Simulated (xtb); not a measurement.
# CH2OS2Si (SMILES O=C1[SiH2]SS1): a first try and a second

Wanted: energy and gradient of CH2OS2Si, GFN2-xTB (ddCOSMO ethanol).

The calculation is run with xtb 6.7.1.

2 further runs of the same task are left out: 2 set aside as unsound or not needed.

## (1) The system as given

The species is CH2OS2Si (7 atoms), meant as a singlet with charge 0. As SMILES, `O=C1[SiH2]SS1`. Geometry: optimised at GFN2-xTB.

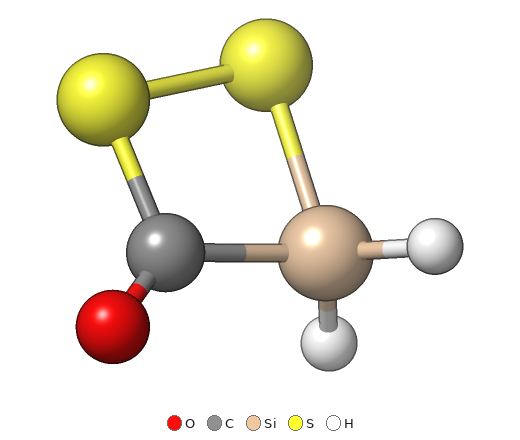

The structure, seen from a chosen angle (oxygen red, carbon grey, silicon light orange, sulfur yellow, hydrogen white).

## (2) Try one

Contents of input.inp:

```
$scc
   broydamp=1.0
   guess=sad
$end
```

Contents of struc.tmol:

```
$coord
     -1.386291000000     -1.591706000000     -0.700532000000  o
     -0.467846000000     -0.978301000000     -0.249316000000  c
     -0.082344000000      0.901383000000     -0.041469000000  si
      1.768422000000      0.188657000000      0.854680000000  s
      1.003470000000     -1.723560000000      0.460470000000  s
      0.161317000000      1.578619000000     -1.303370000000  h
     -0.935528000000      1.556809000000      0.933937000000  h
$end
```

Run with:

```bash
$ xtb struc.tmol --acc 0.001 --iterations 50 -I input.inp --gfn 2 --cosmo ethanol --norestart --json --grad > xtb.out 2> xtb.err
```

What it wrote:

```text
* xtb version 6.7.1
   ID    Z sym.   atoms
    1    8 o      1
    2    6 c      2
    3   14 si     3
    4   16 s      4, 5
    5    1 h      6, 7

           -------------------------------------------------
          |                Calculation Setup                |
           -------------------------------------------------

          program call               : xtb struc.tmol --acc 0.001 --iterations 50 -I input.inp --gfn 2 --cosmo ethanol --norestart --json --grad
          coordinate file            : struc.tmol
          omp threads                :                     1

           -------------------------------------------------
          |                 G F N 2 - x T B                 |
           -------------------------------------------------

[... 2 lines left out ...]
        zeta-weighting                 0.500000
[... 47 lines left out ...]
          :  -> SCF convergence          0.1000000E-08 Eh   :
          :  -> wf. convergence          0.1000000E-06 e    :
[... 12 lines left out ...]
   *** convergence criteria cannot be satisfied within 50 iterations ***
[... 1 line left out ...]
         #    Occupation            Energy/Eh            Energy/eV
      -------------------------------------------------------------
         1        2.0000           -4.8073197            -130.8138
       ...           ...                  ...                  ...
         8        2.0000           -0.4415105             -12.0141
         9        2.0000           -0.3953859             -10.7590
        10        2.0000           -0.3662208              -9.9654
[... 8 lines of this table left out ...]
        19                          0.2373165               6.4577
       ...                                ...                  ...
        37                         39.3711603            1071.3438
      -------------------------------------------------------------
                  HL-Gap            0.0692799 Eh            1.8852 eV
             Fermi-level            0.0203053 Eh            0.5525 eV

 SCC (total)                   0 d,  0 h,  0 min,  0.325 sec
 SCC setup                      ...        0 min,  0.000 sec (  0.109%)
 Dispersion                     ...        0 min,  0.000 sec (  0.009%)
 classical contributions        ...        0 min,  0.000 sec (  0.004%)
 integral evaluation            ...        0 min,  0.001 sec (  0.366%)
 iterations                     ...        0 min,  0.317 sec ( 97.539%)
 molecular gradient             ...        0 min,  0.005 sec (  1.585%)
 printout                       ...        0 min,  0.001 sec (  0.384%)

########################################################################
[ERROR] Program stopped due to fatal error
-3- Single point calculation terminated
-2- xtb_calculator_singlepoint: Electronic structure method terminated
-1- scf: Self consistent charge iterator did not converge
########################################################################
```

Standard error:

```text
ERROR STOP
Error termination. Backtrace:
abnormal termination of xtb
```

Run time: 0.38 s. Hardware: 1 thread of Intel Xeon Platinum 8488C (Sapphire Rapids), shared host.

## (3) Reading the log

No converged result was reached.

The telling line is `1- scf: Self consistent charge iterator did not converge`. What is wrong: numbers in ångström are read as bohr, which shrinks the molecule to 0.53 of its size. As the program read them, the closest atoms are 0.63 Å apart, against 1.19 Å in the sound input.

## (4) Try two

Contents of .CHRG:

```
0
```

Contents of .UHF:

```
0
```

Contents of detailed.inp:

```
$scc
   broydamp=1.0
   guess=sad
$end
```

Contents of geo.gen:

```
7 C
 O C Si S H
   1  1     -1.38629100     -1.59170600     -0.70053200
   2  2     -0.46784600     -0.97830100     -0.24931600
   3  3     -0.08234400      0.90138300     -0.04146900
   4  4      1.76842200      0.18865700      0.85468000
   5  4      1.00347000     -1.72356000      0.46047000
   6  5      0.16131700      1.57861900     -1.30337000
   7  5     -0.93552800      1.55680900      0.93393700
```

Run with:

```bash
$ xtb geo.gen --norestart --json --grad --gfn 2 --cosmo ethanol --acc 0.001 -I detailed.inp | tee xtb.out
```

What it wrote, cut to the lines that bear on the results:

```text
* xtb version 6.7.1
[...]
      * Solvation model:               COSMO
        Solvent                        ethanol
[...]
        Solvent mass                       4.6070E+01 g/mol
[...]
          :  # basis functions                  40          :
[...]
          :  # electrons                        28          :
[...]
          :  Hamiltonian                  GFN2-xTB          :
[...]
          :  net charge                          0          :
          :  unpaired electrons                  0          :
[...]
   *** convergence criteria satisfied after 25 iterations ***
[...]
         ::                     SUMMARY                     ::
         :::::::::::::::::::::::::::::::::::::::::::::::::::::
         :: total energy             -15.479500116750 Eh    ::
         :: total w/o Gsasa/hb       -15.469504624532 Eh    ::
         :: gradient norm              0.020827849297 Eh/a0 ::
         :: HOMO-LUMO gap              2.190871098416 eV    ::
         ::.................................................::
         :: SCC energy               -15.569981071444 Eh    ::
         :: -> isotropic ES            0.067191493727 Eh    ::
         :: -> anisotropic ES         -0.009280345924 Eh    ::
         :: -> anisotropic XC          0.001356957170 Eh    ::
         :: -> dispersion             -0.006271531057 Eh    ::
         :: -> Gsolv                  -0.031363856079 Eh    ::
         ::    -> Gelec               -0.021368363862 Eh    ::
         ::    -> Gsasa               -0.009995492217 Eh    ::
         ::    -> Ghb                  0.000000000000 Eh    ::
         ::    -> Gshift               0.000000000000 Eh    ::
[...]
        14        2.0000           -0.3819338             -10.3929 (HOMO)
        15                         -0.3014207              -8.2021 (LUMO)
[...]
molecular dipole:
                 x           y           z       tot (Debye)
 q only:       -0.445       2.594      -0.193
   full:       -0.517       1.803      -0.234       4.804
molecular quadrupole (traceless):
[...]
          | TOTAL ENERGY              -15.479500116750 Eh   |
          | GRADIENT NORM               0.020827849297 Eh/α |
          | HOMO-LUMO GAP               2.190871098416 eV   |
           -------------------------------------------------
[...]
```

Standard error:

```text
normal termination of xtb
```

It took 0.1 s on 1 thread of Intel Xeon Platinum 8488C (Sapphire Rapids), shared host.

## (5) What came out

Level: GFN2-xTB (ddCOSMO ethanol).

```
                      quantity          value
                  total energy   -15.47950 Eh
                 dipole moment         4.80 D
                   HOMO energy      -10.39 eV
                   LUMO energy       -8.20 eV
                 HOMO–LUMO gap        2.19 eV
             dispersion energy  -16.47 kJ/mol
    solvent term in the energy   -82.3 kJ/mol
      largest force on an atom     0.587 eV/Å
mean polarisability (D4 model)     79.0 bohr³
```

**Reading.** The largest force is 0.59 eV/Å: the shape isn't a stationary point for this species at this level.
